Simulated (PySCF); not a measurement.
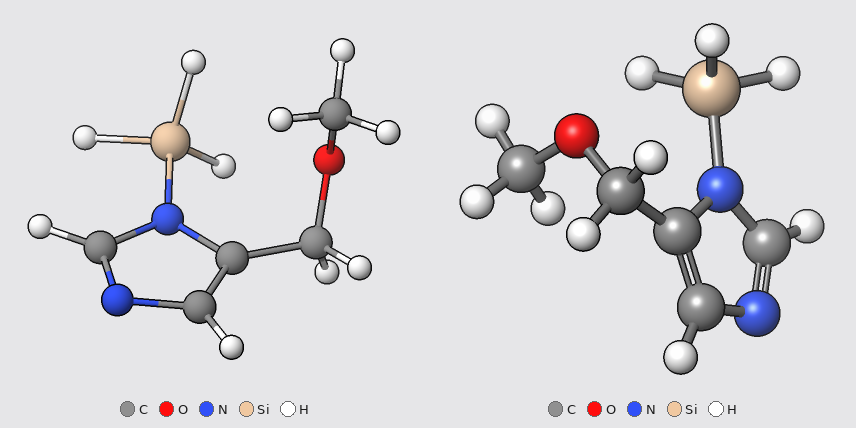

The same structure drawn twice, from different directions.

Describe the molecule.

Formula C5H10N2OSi. SMILES: `COCc1cncn1[SiH3]`. Independent rings (smallest set): 1 of 5 members, 1 of them aromatic. Among its groups: ether, Si–H bond, Si–N bond. The point group is C1. Coordination: 2 C tetrahedral; 1 O bent; 3 C trigonal planar; 1 N bent; 1 N trigonal planar; 1 Si tetrahedral.

The parts below concern this one geometry. Atoms keep their numbers from picture to picture. The computed structure is the end point of a PBE0-D3(BJ)/def2-SVP optimisation. No frequency run is at hand to confirm it as a minimum.

### Geometry

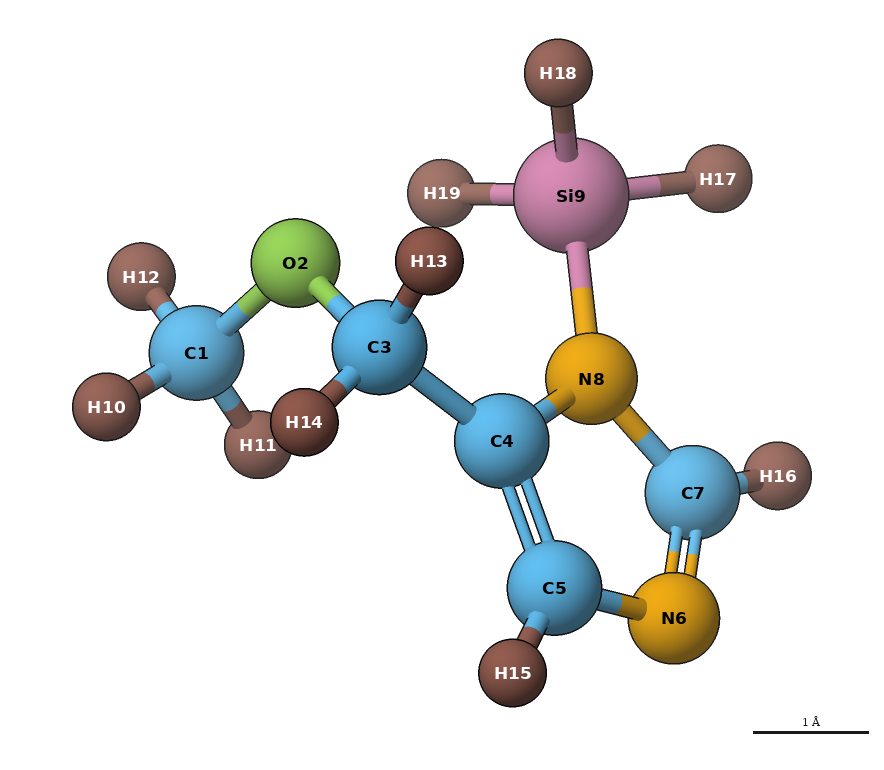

The atoms are numbered. No frequency run is at hand to confirm it as a minimum.

Give these bond angles: O2–C1–H11, O2–C3–C4, O2–C3–H13, C3–C4–N8, C4–C3–H14, C4–C5–N6, C4–C5–H15, C4–N8–Si9, C5–N6–C7, N6–C5–H15, C7–N8–Si9, N8–C7–H16.

```tsv
angle	degrees
O2–C1–H11	112.1
O2–C3–C4	111.4
O2–C3–H13	105.4
C3–C4–N8	120.3
C4–C3–H14	109.8
C4–C5–N6	110.5
C4–C5–H15	127.5
C4–N8–Si9	127.9
C5–N6–C7	105.3
N6–C5–H15	121.9
C7–N8–Si9	126.5
N8–C7–H16	121.6
```

### Electronic properties

No frequency run is at hand to confirm it as a minimum. Level of theory: PBE0/def2-SVPD, gas phase (PySCF 2.14.0). Excitations: vertical, linear response.

Predict the main results.

- dipole moment: 2.83 D
- HOMO energy (Kohn–Sham orbital): −6.68 eV
- LUMO energy (Kohn–Sham orbital): 0.03 eV
- HOMO–LUMO gap: 6.71 eV
- mean static polarisability: 101.3 bohr³
- lowest vertical singlet excitation: 5.80 eV
- its oscillator strength: 0.023
- brightest of the 10 lowest singlets: 6.06 eV
- its oscillator strength: 0.11

### NMR shielding

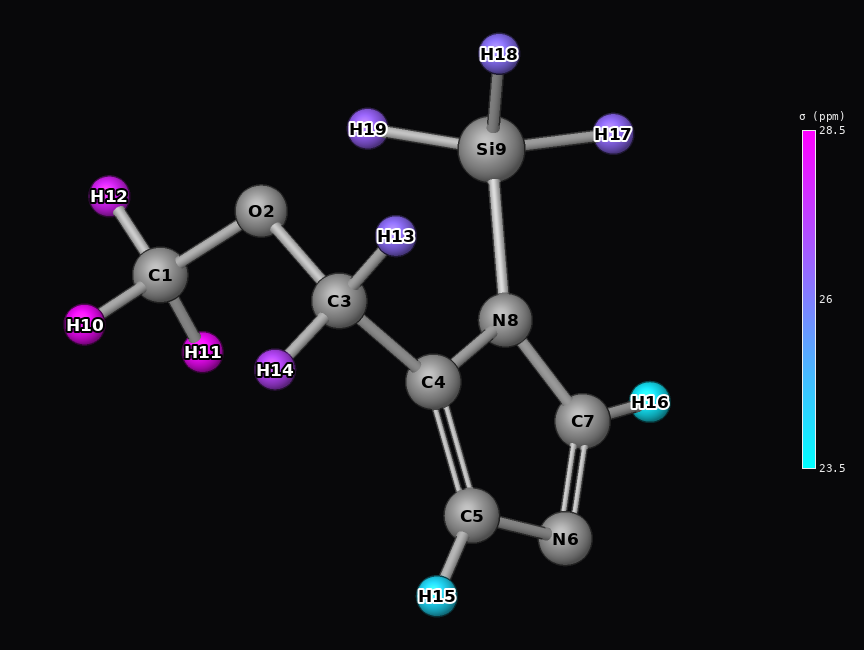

Atoms are coloured by their isotropic NMR shieldings (H only, the others grey). No frequency run is at hand to confirm it as a minimum. Method: GIAO PBE0/pcSseg-1 NMR shielding, non-relativistic, gas phase (PySCF 2.14.0).

Give the isotropic NMR shieldings of the H atoms atom by atom.

```
atom  σ (ppm)
 H10    28.32
 H11    28.32
 H12    27.84
 H13    26.32
 H14    27.14
 H15    24.14
 H16    23.91
 H17    26.38
 H18    26.25
 H19    26.54
```

### Quadrupole coupling

No frequency run is at hand to confirm it as a minimum. Electric field gradients from the ground-state density, PBE0/pcSseg-1 (PySCF 2.14.0), non-relativistic apart from any core potentials.

Give the largest field-gradient component, the quadrupole coupling constant and the asymmetry for 17O at O2 (Q = −25.6 mb), 14N at N6 (Q = 20.44 mb), 14N at N8 (Q = 20.44 mb), 2H at H10 (Q = 2.86 mb), 2H at H11 (Q = 2.86 mb).

| atom | V_zz (a.u.) | e²qQ/h (MHz) | η |
| --- | --- | --- | --- |
| O2 | 1.962 | −11.80 | 0.95 |
| N6 | −0.960 | −4.61 | 0.11 |
| N8 | −0.402 | −1.93 | 0.67 |
| H10 | 0.275 | 0.185 | 0.09 |
| H11 | 0.271 | 0.182 | 0.09 |

Wall-clock times with 19 atoms in the input: PBE0/pcSseg-1 NMR shielding, 83 s; PBE0-D3(BJ)/def2-SVP geometry optimisation, 3.3 min; TDDFT PBE0/def2-SVPD, 8.8 min. They ran on one thread of Arm Neoverse N1. Each time covers all that its run computed. The hosts were shared, so the times are rough.
